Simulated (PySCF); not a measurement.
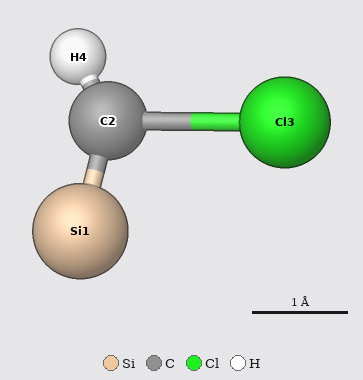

Fig. 1: The input geometry (ball-and-stick view, seen at a tilt; atoms are numbered from 1 in the order of the input). Bond lengths as drawn: C–Cl 1.94 Å, C–H 0.80 Å and C–Si 1.22 Å.

Geometry relaxation of CHClSi

The run: geometry relaxation of CHClSi. Method and program: RKS PBE-D4/def2-SVP, density fitting (PySCF 2.14.0).

## Input file
```python
import json, numpy as np
from pyscf import gto, scf, dft, mp, cc
EV, BOHR = 27.211386245988, 0.529177210903
mol = gto.M(atom="""
Si 0.116789 1.151718 0.331262
C -0.152868 0.138946 -0.295178
Cl 0.521178 -1.194103 0.945235
H -0.485099 -0.096562 -0.981319
""", basis="def2-svp", charge=0, spin=0, max_memory=4335, verbose=0)
def mean_field(mol, dm=None):
    mf = dft.RKS(mol, xc="pbe").density_fit()
    mf.conv_tol = 1e-9; mf.grids.level = 4
    mf.kernel(dm0=dm)
    if not mf.converged: mf = mf.newton().run(mf.mo_coeff, mf.mo_occ)
    assert mf.converged
    return mf
def d4(mol):
    from pyscf.dispersion.dftd4 import DFTD4Dispersion
    real = gto.M(atom=[(mol.atom_pure_symbol(i), mol.atom_coord(i)) for i in range(4)], unit='B', charge=mol.charge, spin=None, basis='def2-svp', verbose=0)
    r = DFTD4Dispersion(real, xc="pbe", atm=True).get_dispersion(grad=True); return r["energy"], r["gradient"]
def energy_and_gradient(mol, dm=None):
    mf = mean_field(mol, dm); e, g = d4(mol)
    return mf, (mf.e_tot + e) * EV, (mf.nuc_grad_method().kernel()[:4] + g) * EV / BOHR
out = {}
# rational-function steps on a BFGS-updated Hessian; the first Hessian (eV/A^2) comes from GFN2-xTB
H = np.load("h0.npy"); x = mol.atom_coords(unit="A").ravel(); dm = old = None; trust = 0.2; steps = []
for it in range(90):
    mol.set_geom_(x.reshape(-1, 3), unit="A"); mf, e, g = energy_and_gradient(mol, dm); g = g.ravel(); dm = mf.make_rdm1()
    print(f"relax step {it + 1}: E = {e:.6f} eV, largest force component {abs(g).max():.4f} eV/A", flush=True); steps.append([e, x.reshape(-1, 3).tolist(), (-g).reshape(-1, 3).tolist()])
    if abs(g).max() < 0.03: out['converged'] = True; break
    if old is not None:
        s, z = x - old[0], g - old[1]
        if s @ z > 1e-8: H = H + np.outer(z, z) / (s @ z) - np.outer(H @ s, H @ s) / (s @ H @ s)
        trust = max(0.03, trust / 2) if e > old[2] + 1e-4 else min(0.35, trust * 1.3)
    w, V = np.linalg.eigh(H); w = np.maximum(abs(w), 0.08); f = V.T @ g; M = np.diag(np.append(w, 0.0)); M[-1, :-1] = M[:-1, -1] = f
    dx = V @ (-f / (w - np.linalg.eigvalsh(M)[0])); big = np.linalg.norm(dx.reshape(-1, 3), axis=1).max(); dx *= min(1, trust / big)
    old = (x, g, e); x = x + dx
out.update(energy=e, forces=steps[-1][2], positions=steps[-1][1], steps=steps)
out['s2'] = mf.spin_square()[0]; out['nelec'] = mol.nelec
print(f"Total energy {out['energy']:.6f} eV, <S^2> {out['s2']:.4f}")
json.dump(out, open("out.json", "w"), default=float)
```

Launched with:
```bash
OMP_NUM_THREADS=2 python run.py
```

## What the program printed
```
relax step 1: E = -21420.043257 eV, largest force component 48.4281 eV/A
relax step 2: E = -21425.437931 eV, largest force component 37.9069 eV/A
relax step 3: E = -21430.796993 eV, largest force component 18.1554 eV/A
relax step 4: E = -21432.710058 eV, largest force component 4.6307 eV/A
relax step 5: E = -21432.829040 eV, largest force component 2.8267 eV/A
relax step 6: E = -21432.828514 eV, largest force component 2.6448 eV/A
relax step 7: E = -21433.012873 eV, largest force component 2.3551 eV/A
relax step 8: E = -21433.130101 eV, largest force component 1.5755 eV/A
relax step 9: E = -21433.155138 eV, largest force component 1.1652 eV/A
relax step 10: E = -21433.192016 eV, largest force component 0.3986 eV/A
relax step 11: E = -21433.175844 eV, largest force component 0.9392 eV/A
relax step 12: E = -21433.191679 eV, largest force component 0.5928 eV/A
relax step 13: E = -21433.200084 eV, largest force component 0.1308 eV/A
relax step 14: E = -21433.201704 eV, largest force component 0.1182 eV/A
relax step 15: E = -21433.202211 eV, largest force component 0.1137 eV/A
relax step 16: E = -21433.202765 eV, largest force component 0.0951 eV/A
relax step 17: E = -21433.203775 eV, largest force component 0.1132 eV/A
relax step 18: E = -21433.206395 eV, largest force component 0.3531 eV/A
relax step 19: E = -21433.210438 eV, largest force component 0.1879 eV/A
relax step 20: E = -21433.215130 eV, largest force component 0.1168 eV/A
relax step 21: E = -21433.215996 eV, largest force component 0.5576 eV/A
relax step 22: E = -21433.219963 eV, largest force component 0.2902 eV/A
relax step 23: E = -21433.222088 eV, largest force component 0.1437 eV/A
relax step 24: E = -21433.223046 eV, largest force component 0.1598 eV/A
relax step 25: E = -21433.223609 eV, largest force component 0.0905 eV/A
relax step 26: E = -21433.223997 eV, largest force component 0.0182 eV/A
```

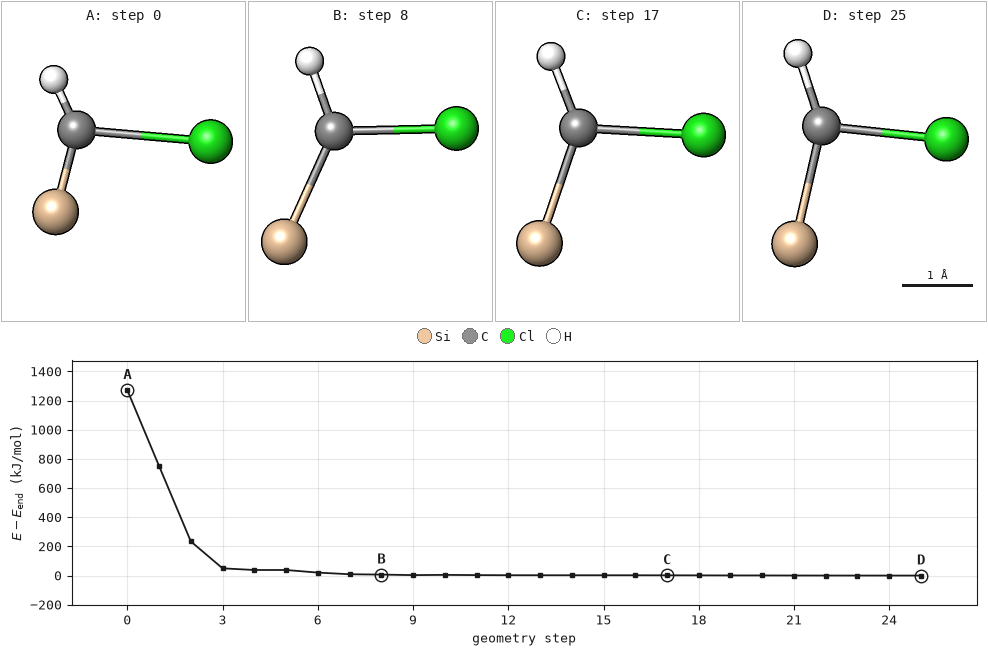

Fig. 2: Frames of the relaxation (ball-and-stick view, seen on its broad side) above the curves, on which the letters mark them (the first geometry is step 0 here and step 1 in the log).

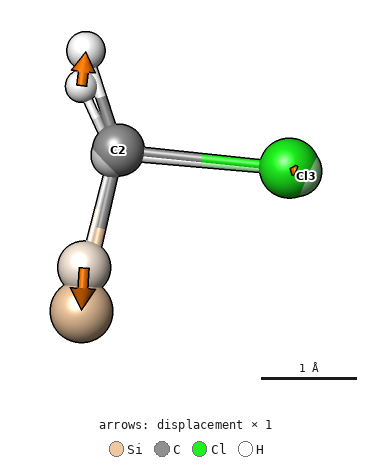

Fig. 3: Start (faint) and end (solid) with the displacements as orange arrows, at true length (ball-and-stick view, seen on its broad side). The two geometries are laid on each other by the best rigid fit. The energy falls by 1271.7 kJ/mol in 25 geometry steps. The largest force component goes from 48 to 0.018 eV/Å. Si1 moves most after the best rigid fit: 0.46 Å. By element the largest moves are Si 0.46 Å, H 0.38 Å, Cl 0.08 Å, C 0.08 Å. Among the contacts that change: Si1–C2 1.221 → 1.743 Å, C2–H4 0.798 → 1.100 Å, C2–Cl3 1.942 → 1.814 Å. Among the angles that change: Si1–C2–H4 141.1° → 149.0°, Cl3–C2–H4 119.4° → 114.1°, Si1–C2–Cl3 99.5° → 96.9°. (Atoms are counted from 1 in the order of the input.)

```
Total energy -21433.223997 eV, <S^2> 0.0000
```

## Trajectory as extended XYZ (Å, eV, eV/Å), 26 frames, from step=1 to step=26
```
4
Properties=species:S:1:pos:R:3:forces:R:3 step=1 energy=-21420.04326
Si    0.1168    1.1517    0.3313   13.2664  48.4281  30.6998
C    -0.1529    0.1389   -0.2952   -2.2712 -40.3207  -7.9632
Cl    0.5212   -1.1941    0.9452   -0.4939   0.8096  -0.9233
H    -0.4851   -0.0966   -0.9813  -10.5014  -8.9171 -21.8134
4
Properties=species:S:1:pos:R:3:forces:R:3 step=2 energy=-21425.43793
Si    0.1377    1.1967    0.3771    9.0074  37.9069  21.2706
C    -0.1189    0.0978   -0.2306   -5.5026 -33.9399 -13.9060
Cl    0.4946   -1.1445    0.8961    0.1330  -0.6534   0.2115
H    -0.5134   -0.1499   -1.0426   -3.6379  -3.3135  -7.5762
4
Properties=species:S:1:pos:R:3:forces:R:3 step=3 energy=-21430.79699
Si    0.0770    1.3818    0.2716    2.4997  18.1554   6.5574
C    -0.1001    0.0351   -0.1983   -2.4580 -17.2576  -6.3964
Cl    0.5697   -1.0704    1.0530   -0.0896  -0.1524  -0.1930
H    -0.5466   -0.3464   -1.1262    0.0479  -0.7455   0.0320
4
Properties=species:S:1:pos:R:3:forces:R:3 step=4 energy=-21432.71006
Si   -0.0423    1.5553    0.0492    0.1869   4.0704   0.7264
C    -0.0872   -0.0653   -0.1810   -1.0060  -4.6307  -2.4167
Cl    0.6712   -0.8374    1.2758   -0.3646  -0.0321  -0.7354
H    -0.5418   -0.6527   -1.1440    1.1838   0.5923   2.4260
4
Properties=species:S:1:pos:R:3:forces:R:3 step=5 energy=-21432.82904
Si   -0.0680    1.5867    0.0164    0.0403   2.0146   0.2751
C    -0.0789   -0.0923   -0.1671   -1.2922  -2.3975  -2.8267
Cl    0.6731   -0.7677    1.2771   -0.0005  -0.4824  -0.0477
H    -0.5255   -0.7273   -1.1251    1.2527   0.8656   2.5994
4
Properties=species:S:1:pos:R:3:forces:R:3 step=6 energy=-21432.82851
Si   -0.1563    1.6183   -0.0639    0.0581   0.3028   0.1696
C    -0.0890   -0.1126   -0.1851   -0.7485  -1.4259  -1.7374
Cl    0.7457   -0.6707    1.3559   -0.5539  -0.0065  -1.0769
H    -0.4977   -0.8334   -1.1053    1.2441   1.1292   2.6448
4
Properties=species:S:1:pos:R:3:forces:R:3 step=7 energy=-21433.01287
Si   -0.1525    1.6735   -0.0008    0.0000  -0.1542  -0.0173
C    -0.0811   -0.0756   -0.1682   -1.0922  -0.9355  -2.3551
Cl    0.6985   -0.7782    1.2261    0.1708  -0.3443   0.2774
H    -0.4616   -0.8170   -1.0554    0.9218   1.4341   2.0952
4
Properties=species:S:1:pos:R:3:forces:R:3 step=8 energy=-21433.13010
Si   -0.0556    1.6855   -0.0066   -0.0112   0.1957   0.0494
C    -0.1227   -0.0522   -0.1555   -0.8269  -1.1192  -1.5755
Cl    0.7743   -0.8586    1.1175    0.1377  -0.1574   0.2393
H    -0.5911   -0.7719   -0.9527    0.7005   1.0812   1.2869
4
Properties=species:S:1:pos:R:3:forces:R:3 step=9 energy=-21433.15514
Si   -0.2984    1.6774    0.1620    0.0122   0.0314   0.0452
C    -0.0879   -0.0223   -0.1988    0.3204   0.3367   0.8344
Cl    0.7134   -0.9770    1.0531    0.1046   0.1223   0.2856
H    -0.3217   -0.6744   -1.0131   -0.4375  -0.4905  -1.1652
4
Properties=species:S:1:pos:R:3:forces:R:3 step=10 energy=-21433.19202
Si   -0.3554    1.6604    0.1641    0.0986  -0.3782  -0.0556
C    -0.0519   -0.0382   -0.2131   -0.2144  -0.0384  -0.3986
Cl    0.6309   -0.9230    1.1562    0.0412   0.0433   0.1012
H    -0.2189   -0.6965   -1.1040    0.0747   0.3735   0.3529
4
Properties=species:S:1:pos:R:3:forces:R:3 step=11 energy=-21433.17584
Si   -0.0567    1.6496   -0.0018    0.0676   0.9284   0.2074
C    -0.0514   -0.0560   -0.2154   -0.1564  -0.9392  -0.1943
Cl    0.4681   -0.8832    1.2821   -0.0795   0.0967  -0.3042
H    -0.3558   -0.7072   -1.0624    0.1687  -0.0859   0.2913
4
Properties=species:S:1:pos:R:3:forces:R:3 step=12 energy=-21433.19168
Si   -0.0582    1.6608   -0.0118    0.0406   0.5928   0.1169
C    -0.0910   -0.0607   -0.1930   -0.2172  -0.4379  -0.4533
Cl    0.6221   -0.8658    1.2010    0.0770  -0.1255   0.1450
H    -0.4670   -0.7299   -0.9935    0.0994  -0.0297   0.1914
4
Properties=species:S:1:pos:R:3:forces:R:3 step=13 energy=-21433.20008
Si   -0.0140    1.6912   -0.0613    0.0218  -0.1308   0.0294
C    -0.0898   -0.0580   -0.1986   -0.0839   0.0995  -0.1157
Cl    0.5741   -0.8698    1.2219    0.0644   0.0089   0.1219
H    -0.4663   -0.7633   -0.9595   -0.0026   0.0224  -0.0357
4
Properties=species:S:1:pos:R:3:forces:R:3 step=14 energy=-21433.20170
Si   -0.0380    1.6824   -0.0527    0.0295  -0.0012   0.0505
C    -0.0939   -0.0617   -0.1988   -0.0743   0.0089  -0.1182
Cl    0.6014   -0.8594    1.2191    0.0266   0.0137   0.0477
H    -0.4679   -0.7624   -0.9659    0.0179  -0.0217   0.0201
4
Properties=species:S:1:pos:R:3:forces:R:3 step=15 energy=-21433.20221
Si   -0.0425    1.6787   -0.0610    0.0283  -0.0332   0.0544
C    -0.1010   -0.0669   -0.1983   -0.0595   0.0250  -0.1137
Cl    0.6235   -0.8457    1.2200   -0.0067   0.0296  -0.0134
H    -0.4829   -0.7724   -0.9588    0.0378  -0.0217   0.0728
4
Properties=species:S:1:pos:R:3:forces:R:3 step=16 energy=-21433.20277
Si   -0.0669    1.6727   -0.0609    0.0306  -0.0291   0.0627
C    -0.1060   -0.0726   -0.2008    0.0024   0.0644  -0.0073
Cl    0.6424   -0.8325    1.2214   -0.0418   0.0596  -0.0757
H    -0.4784   -0.7846   -0.9555    0.0088  -0.0951   0.0204
4
Properties=species:S:1:pos:R:3:forces:R:3 step=17 energy=-21433.20378
Si   -0.0799    1.6665   -0.0720    0.0304  -0.0776   0.0630
C    -0.1117   -0.0809   -0.2031    0.0299   0.1132   0.0347
Cl    0.6563   -0.8102    1.2294   -0.0626   0.0760  -0.1106
H    -0.4791   -0.8078   -0.9447    0.0026  -0.1115   0.0130
4
Properties=species:S:1:pos:R:3:forces:R:3 step=18 energy=-21433.20640
Si   -0.1499    1.6358   -0.1359    0.0430  -0.3126   0.0710
C    -0.1313   -0.1194   -0.2230    0.1123   0.1441   0.1783
Cl    0.6984   -0.6707    1.2867   -0.1997   0.1715  -0.3531
H    -0.4489   -0.9381   -0.8924    0.0442  -0.0034   0.1038
4
Properties=species:S:1:pos:R:3:forces:R:3 step=19 energy=-21433.21044
Si   -0.1380    1.6390   -0.1195    0.0351  -0.1879   0.0569
C    -0.1190   -0.1119   -0.2242    0.0537   0.1674   0.1188
Cl    0.6496   -0.7005    1.2853   -0.0741   0.1114  -0.1403
H    -0.4242   -0.9151   -0.9102   -0.0149  -0.0909  -0.0357
4
Properties=species:S:1:pos:R:3:forces:R:3 step=20 energy=-21433.21513
Si   -0.1709    1.6176   -0.1384    0.0337  -0.1168   0.0540
C    -0.1200   -0.1291   -0.2382    0.0146   0.0260   0.0503
Cl    0.6271   -0.6419    1.3134   -0.0494   0.1002  -0.0975
H    -0.3828   -0.9699   -0.8991    0.0009  -0.0094  -0.0068
4
Properties=species:S:1:pos:R:3:forces:R:3 step=21 energy=-21433.21600
Si   -0.2571    1.5615   -0.1903    0.0205   0.0361   0.0525
C    -0.1252   -0.1724   -0.2744    0.0142  -0.5576  -0.0748
Cl    0.5921   -0.4649    1.3814   -0.1225   0.0885  -0.2767
H    -0.2856   -1.1050   -0.8669    0.0881   0.4330   0.2992
4
Properties=species:S:1:pos:R:3:forces:R:3 step=22 energy=-21433.21996
Si   -0.2187    1.5721   -0.1601   -0.0029   0.2902   0.0425
C    -0.1313   -0.1580   -0.2554   -0.0572  -0.2457  -0.1669
Cl    0.6331   -0.5261    1.3269    0.0516  -0.0161   0.1087
H    -0.3501   -1.0426   -0.8718    0.0086  -0.0283   0.0158
4
Properties=species:S:1:pos:R:3:forces:R:3 step=23 energy=-21433.22209
Si   -0.2324    1.5733   -0.1694    0.0104   0.0812   0.0372
C    -0.1300   -0.1625   -0.2598   -0.0216  -0.1437  -0.0724
Cl    0.6295   -0.5105    1.3394   -0.0064   0.0264  -0.0096
H    -0.3332   -1.0600   -0.8665    0.0178   0.0362   0.0448
4
Properties=species:S:1:pos:R:3:forces:R:3 step=24 energy=-21433.22305
Si   -0.2584    1.5609   -0.1825    0.0093   0.0256   0.0264
C    -0.1309   -0.1743   -0.2694   -0.0073  -0.1598  -0.0518
Cl    0.6278   -0.4617    1.3522   -0.0314   0.0264  -0.0641
H    -0.3060   -1.0943   -0.8544    0.0297   0.1079   0.0895
4
Properties=species:S:1:pos:R:3:forces:R:3 step=25 energy=-21433.22361
Si   -0.2698    1.5561   -0.1858    0.0068  -0.0009   0.0160
C    -0.1307   -0.1788   -0.2734   -0.0060  -0.0905  -0.0376
Cl    0.6296   -0.4415    1.3527   -0.0211   0.0145  -0.0432
H    -0.2941   -1.1054   -0.8489    0.0204   0.0771   0.0648
4
Properties=species:S:1:pos:R:3:forces:R:3 step=26 energy=-21433.22400
Si   -0.2805    1.5512   -0.1885    0.0011  -0.0086   0.0025
C    -0.1309   -0.1828   -0.2779   -0.0067   0.0139  -0.0182
Cl    0.6339   -0.4207    1.3492    0.0031  -0.0034   0.0071
H    -0.2834   -1.1142   -0.8426    0.0025  -0.0018   0.0085
```

## Summary

- outcome: converged
- total energy: −21433.2240 eV
- largest force (length of the vector) at the end: 0.024 eV/Å
- hardware: 2 threads of Arm Neoverse V1, 23 GiB of memory available, shared host
- wall time: 61 s (CPU time 1.9 min)
- peak memory: 0.58 GiB
